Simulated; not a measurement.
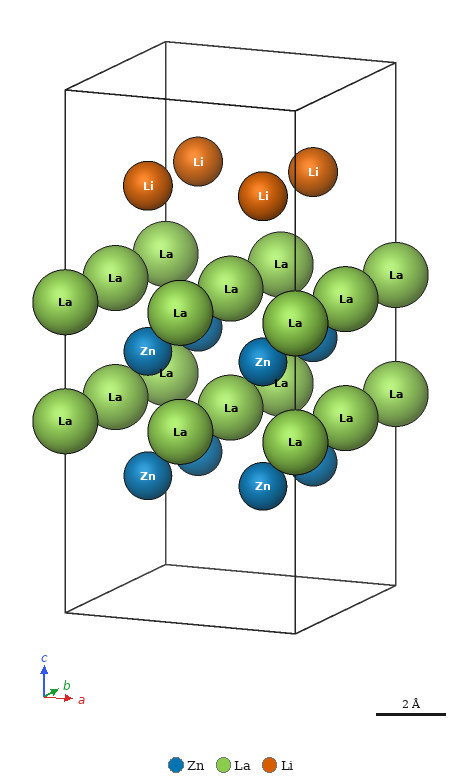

The structure (spheres-only view of the 2 × 2 repeat of the cell, with the vacuum cut short, seen slightly off an axis).

# Run report: LiLa$_{2}$Zn$_{2}$, single-point calculation

System: LiLa$_{2}$Zn$_{2}$ (slab, 5 atoms in the cell).
Method: DFT PBEsol, scalar-relativistic, plane waves, PAW, no spin polarisation.

It belongs to a series of runs on one base structure; here: Li lifted by +0.70 A from its best place. Figures and captions count atoms from 1; the log counts them from 0 in places.

Input file
```yaml
crystal:
  lattice:
    - [3.6891764175, 0.0, 0.0]
    - [0.0, 3.6891764175, 0.0]
    - [0.0, 0.0, 24.5337646262]
  atoms:
    - { symbol: Zn, position: [0.5, 0.5, 0.3464613006] }
    - { symbol: La, position: [0.0, 0.0, 0.4216469982] }
    - { symbol: Zn, position: [0.5, 0.5, 0.4988848226] }
    - { symbol: La, position: [0.0, 0.0, 0.5674736583] }
    - { symbol: Li, position: [0.5, 0.5, 0.7019267036] }
basis:
  ecutwfc: 420
kpoints:
  mp_grid: { grid: [8, 8, 1] }
hamiltonian:
  xc: pbesol
scf:
  occupations: { method: gaussian, width: 0.1 }
output:
  forces: true
  eigenvalues: true
efield:
  axis: 3
  dipole_correction: true
  ramp_width: 0.04
```

Run on 2 threads of Arm Neoverse V2, 24 GiB of memory available, shared host.

Command:
```bash
dft run input.yaml --threads 2 --pin off --max-ram 5632MiB --backend cpu --events-out ev --progress --plain --runs-dir out
```

Log
```
Engine: dft, aarch64-unknown-linux-gnu
Pseudopotentials: kind: paw
Pseudopotential: Zn, paw, valence charge 12, recommended cutoff 420 eV (normal), Zn.paw
Pseudopotential: La, paw, valence charge 11, recommended cutoff 420 eV (normal), La.paw
Pseudopotential: Li, paw, valence charge 3, recommended cutoff 420 eV (normal), Li.paw
Functional definition: PBEsol
  exchange = pbesol_x
  correlation = pbesol_c
Crystal: 5 atoms, lattice volume = 333.905 Å³
Basis set: ecut = 420 eV, 6537 PW (Γ), exchange–correlation on 50×50×360 points (8 copies of the dense FFT grid, shifted against one another)
Bands: 30, of which v1, the nominal top of the filled ones, is band 25 counted from 1 (24 counted from 0)
Symmetry: 8 space group operations
Space group: P4mm (ITA 99), of the structure as read, at distance tolerance 6.9e-5 Å
k-points: 15 of 64
Non-local potential: Zn, projectors of the file, l = 0: 2, l = 1: 2, l = 2: 3, l = 3: 1
Non-local potential: La, projectors of the file, l = 0: 3, l = 1: 2, l = 2: 2, l = 3: 3
Non-local potential: Li, projectors of the file, l = 0: 3, l = 1: 2, l = 2: 1
PAW form: soft (Blöchl's): semilocal exchange-correlation on the pseudo side does not see the compensation charge
PAW frozen core: Zn, regenerated for the run's functional, and the local potential with it (the file was generated under x = pbe(κ = 0.804, μ = 0.2195149727645171), c = pbe(β = 0.06672455060314922))
PAW frozen core: La, regenerated for the run's functional, and the local potential with it (the file was generated under x = pbe(κ = 0.804, μ = 0.2195149727645171), c = pbe(β = 0.06672455060314922))
PAW one-centre angular grid: Zn, 590 points (default); XC on 64 Gauss nodes
PAW one-centre angular grid: La, 590 points (default); XC on 64 Gauss nodes
PAW one-centre angular grid: Li, 110 points (default); XC on 64 Gauss nodes
Initial density: superposition of atomic densities (neutral atoms: chi_scale 0, normalization atom), corrected by the library's trained network
Initial wavefunctions: pseudopotential atomic-orbital guess
Functional: x = pbesol(κ = 0.804, μ = 0.12345679012345678), c = pbesol(β = 0.046)
SCF iter   1: F=—  HF=-19086.488824 eV  |F-HF|=—  |Δ(HF+E_count)|=         —  Δρ=3.10e-3  dr2=9.36e-1  ethr=1.77e-3  p=0.095 e·Å  D=5.17e-2 V/Å  ΔV_dip=-1.27 eV  dr2_dipole=3.65e-1  V_vac-E_F(+/−)=2.62/3.89 eV  ⟨swp⟩=11.6  Hψ=2569  notcnv=0
efield: sawtooth ramp at fractional position 0.0042 (placed from the atoms, in the widest stretch of the axis that holds none; the zero of the levels goes with the place), width 0.0400; the density the first Hamiltonian is built on has a dipole p = 0.095 e·Å; the dipole correction subtracts the counter field D = 5.17e-2 V/Å, which shifts the + side's vacuum level by -1.27 eV against the − side's; the planar-averaged density in the ramp window peaks in size at 1.4e-5 e/Å³
preconditioner: auto → LDOS  [metal: Δε(μ)=0.085 eV  Ē_g=9.228 eV  σ=0.100 eV  W_gap=0.43  n_scr=42 (ndim 8)  ℏωp=13.3 eV  f_vac=0.507  D(μ)=5.08/eV (n_scr^D=12)  β→1.0]
SCF iter   2: F=—  HF=-19086.462977 eV  |F-HF|=—  |Δ(HF+E_count)|=   2.58e-2  Δρ=2.17e-3  dr2=2.33e-2  ethr=1.77e-3  p=0.085 e·Å  D=4.62e-2 V/Å  ΔV_dip=-1.13 eV  dr2_dipole=5.63e-3  V_vac-E_F(+/−)=2.90/4.04 eV  ⟨swp⟩=3.3  Hψ=675  notcnv=0  defer=6
SCF iter   3: F=—  HF=-19086.469685 eV  |F-HF|=—  |Δ(HF+E_count)|=   6.71e-3  Δρ=3.01e-3  dr2=4.18e-2  ethr=4.76e-5  p=0.105 e·Å  D=5.69e-2 V/Å  ΔV_dip=-1.40 eV  dr2_dipole=6.53e-3  V_vac-E_F(+/−)=2.67/4.07 eV  ⟨swp⟩=3.0  Hψ=808  notcnv=0  defer=7
SCF iter   4: F=—  HF=-19086.460402 eV  |F-HF|=—  |Δ(HF+E_count)|=   9.28e-3  Δρ=7.59e-4  dr2=5.22e-3  ethr=4.76e-5  p=0.092 e·Å  D=4.96e-2 V/Å  ΔV_dip=-1.22 eV  dr2_dipole=3.07e-3  V_vac-E_F(+/−)=2.86/4.08 eV  ⟨swp⟩=2.8  Hψ=853  notcnv=0  defer=5
SCF iter   5: F=—  HF=-19086.459701 eV  |F-HF|=—  |Δ(HF+E_count)|=   7.01e-4  Δρ=2.97e-4  dr2=5.51e-4  ethr=1.07e-5  p=0.099 e·Å  D=5.37e-2 V/Å  ΔV_dip=-1.32 eV  dr2_dipole=3.98e-5  V_vac-E_F(+/−)=2.77/4.09 eV  ⟨swp⟩=2.1  Hψ=541  notcnv=0  defer=5
SCF iter   6: F=—  HF=-19086.459622 eV  |F-HF|=—  |Δ(HF+E_count)|=   7.84e-5  Δρ=9.06e-5  dr2=1.40e-4  ethr=1.12e-6  p=0.098 e·Å  D=5.29e-2 V/Å  ΔV_dip=-1.30 eV  dr2_dipole=8.99e-5  V_vac-E_F(+/−)=2.79/4.09 eV  ⟨swp⟩=2.1  Hψ=686  notcnv=0  defer=5
SCF iter   7: F=—  HF=-19086.459608 eV  |F-HF|=—  |Δ(HF+E_count)|=   1.46e-5  Δρ=4.68e-5  dr2=3.28e-5  ethr=2.86e-7  p=0.099 e·Å  D=5.34e-2 V/Å  ΔV_dip=-1.31 eV  dr2_dipole=2.18e-5  V_vac-E_F(+/−)=2.78/4.09 eV  ⟨swp⟩=1.6  Hψ=606  notcnv=0  defer=5
SCF iter   8: F=—  HF=-19086.459527 eV  |F-HF|=—  |Δ(HF+E_count)|=   8.02e-5  Δρ=1.68e-5  dr2=4.31e-6  ethr=6.70e-8  p=0.099 e·Å  D=5.36e-2 V/Å  ΔV_dip=-1.32 eV  dr2_dipole=2.37e-6  V_vac-E_F(+/−)=2.78/4.09 eV  ⟨swp⟩=1.8  Hψ=568  notcnv=0  defer=5
SCF iter   9: F=—  HF=-19086.459527 eV  |F-HF|=—  |Δ(HF+E_count)|=   4.75e-8  Δρ=8.95e-6  dr2=3.61e-7  ethr=8.80e-9  p=0.099 e·Å  D=5.36e-2 V/Å  ΔV_dip=-1.32 eV  dr2_dipole=1.44e-10  V_vac-E_F(+/−)=2.78/4.09 eV  ⟨swp⟩=2.1  Hψ=669  notcnv=0  defer=5
SCF iter  10: F=-19086.459527 eV  HF=-19086.459527 eV  |F-HF|=7.85e-8  |Δ(HF+E_count)|=   3.86e-8  Δρ=4.24e-6  dr2=6.93e-8  ethr=2.04e-10  p=0.099 e·Å  D=5.36e-2 V/Å  ΔV_dip=-1.32 eV  dr2_dipole=2.71e-10  V_vac-E_F(+/−)=2.78/4.09 eV  ⟨swp⟩=19.9  Hψ=2837  notcnv=0
SCF 1 converged in 10 iterations: F = -19086.459527 eV  dr2 = 6.93e-8
  greatest PAW one-centre occupation: 0.999 electrons in one spin orbital (limit 2), on the Li atom at site 4 (counted from 0), in its partial waves of l = 0
```

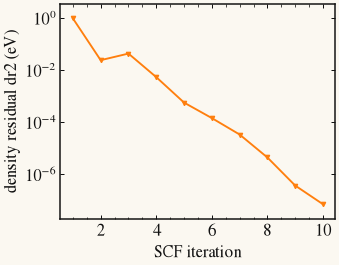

Convergence of the self-consistent field: density residual dr2 against the SCF iteration. The residual falls almost steadily, with no more than small rises.

```
SCF converged after 10 iterations
Free energy (F): -19086.459527 eV
Harris-Foulkes:  -19086.459527 eV  (|F-HF|=7.85e-8)
Internal energy: -19086.439180 eV  (E = F + TS)
E sigma→0 (E₀):  -19086.449354 eV
Entropy (-TS):   -0.020348 eV (-4.070 meV/atom)
Fermi energy:    1.392334 eV
Dipole field:    D = 0.053645 V/Å  (p = 0.098990 e·Å, saw-weighted, corrected)
Work function:   Φ+ = 2.7768 eV   Φ− = 4.0929 eV
Levels:          The Fermi level and band energies are counted from a zero that moves with the ramp; work functions are not
--- Per-component energies (eV) ---
  E_band       = -513.720711
  E_kinetic    = 664.620390
  E_local      = -32812.873753  (includes V_loc(G=0)·N_el)
  E_nonlocal   = 1382.854595
  E_hartree    = 15788.811995
  E_xc         = -555.450685
  E_vxc        = -408.616474  (∫ρ·V_xc dr)
  E_paw        = -14250.775970  (= ΣΔE_a)
  E_vpaw       = -920.679576  (= ΣTr[D̂ρ^β])
  E_aug_tail   = -0.000714  (compensation charges beyond the density's cutoff)
  E_efield     = 0.002655  (sawtooth field / dipole correction)
  E_vefield    = 3.368303  (∫n·V_field dr)
  E_ewald      = 10694.438579
  E_core_change = 1.933729  (= ΣΔE_core)
  E_smearing   = -0.020348  (= −TS)
  E_closure    = 0.000000  (closes the sum)
  Σ components = -19086.459527   (vs F -19086.459527, Δ=0.00e0)
--- Forces (eV/Å), atoms counted from 1 ---
  atom   1  Zn     0.00000000     0.00000000     0.05890311
  atom   2  La     0.00000000     0.00000000    -0.06830953
  atom   3  Zn    -0.00000000     0.00000000    -0.12818989
  atom   4  La     0.00000000     0.00000000     0.52612775
  atom   5  Li    -0.00000000     0.00000000    -0.38854318
  max |Σ_I F_I| component: 1.17e-5 eV/Å
--- Band table (eV; the first three rows and the last of 15) ---
  k-point 0: bands = ["-45.8197", "-31.5796", "-31.3374", "-15.5901", "-14.9585", "-14.8210", "-14.8210", "-14.6239", "-14.6239", "-5.6512", "-5.6156", "-5.5359", "-5.5359", "-5.5224", "-5.5128", "-5.4254", "-5.3872", "-5.3775", "-5.3775", "-4.1366", "-2.7590", "-0.6521", "-0.0135", "0.9910", "1.0677", "1.2742", "1.8257", "2.7757", "2.7757", "2.8583"]
  k-point 1: bands = ["-45.8197", "-31.5682", "-31.3257", "-15.5685", "-14.9626", "-14.9433", "-14.8087", "-14.7694", "-14.6104", "-5.6388", "-5.6040", "-5.5465", "-5.5395", "-5.5180", "-5.5033", "-5.4170", "-5.3947", "-5.3920", "-5.3810", "-3.8925", "-2.6472", "-0.5081", "0.1689", "1.0036", "1.2537", "1.4949", "1.8262", "2.4915", "2.7945", "2.8666"]
  k-point 2: bands = ["-45.8195", "-31.5404", "-31.2972", "-15.5169", "-15.2859", "-15.1016", "-14.9037", "-14.7787", "-14.5774", "-5.6278", "-5.5692", "-5.5613", "-5.5483", "-5.5310", "-5.4774", "-5.4194", "-5.4090", "-5.3931", "-5.3788", "-3.2715", "-2.4565", "-0.1973", "0.6375", "0.8929", "1.5133", "1.9276", "2.0312", "2.4265", "2.7671", "2.8079"]
  k-point 14: bands = ["-45.8187", "-31.4248", "-31.1784", "-15.5631", "-15.5631", "-15.3797", "-15.3797", "-15.3221", "-14.7470", "-5.6001", "-5.5808", "-5.5808", "-5.5495", "-5.4330", "-5.4287", "-5.4107", "-5.4107", "-5.3491", "-5.2462", "-2.5341", "-1.3068", "-0.2128", "-0.2128", "1.0805", "1.6154", "1.6154", "2.5106", "2.6871", "2.7742", "2.7742"]
```

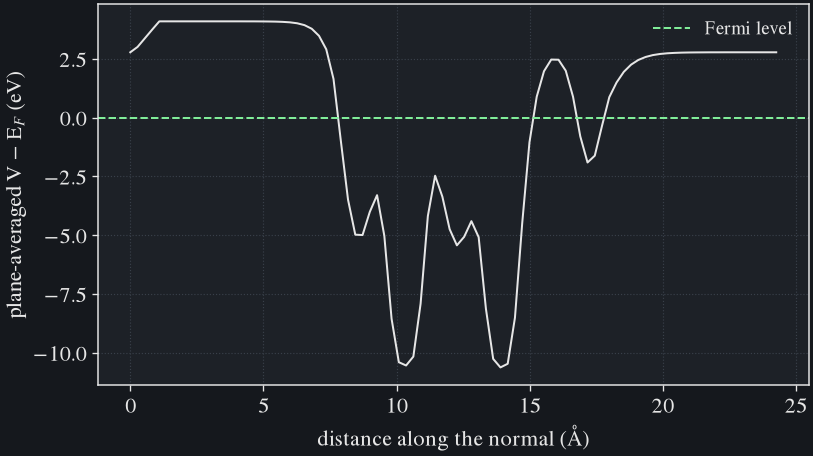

Plane average of the electrostatic potential energy of an electron across the cell, from the Fermi level. The vacuum level lies 2.78 eV above the Fermi level on the upper side and 4.09 eV on the lower.

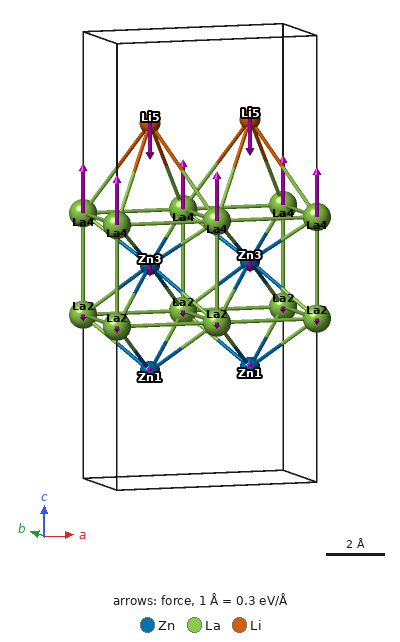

Forces on the atoms as pink arrows (ball-and-stick view of the 2 × 1 repeat of the cell, with the vacuum cut short, seen slightly off an axis; atoms are numbered from 1 in the order of the input). The largest act on La4 (0.53 eV/Å); Li5 (0.39 eV/Å). The geometry is not a stationary point of this energy.

Summary

```csv
quantity,value
outcome,converged
electrons treated,49
free energy,−19086.4595 eV
"work function, top face",2.78 eV
"work function, bottom face",4.09 eV
Fermi energy,1.392 eV
gap on the k-point mesh,none (metallic)
work function (upper face),2.78 eV
largest force (length of the vector),0.526 eV/Å
wall time,7.4 s (CPU time 14 s)
peak memory,0.54 GiB
```
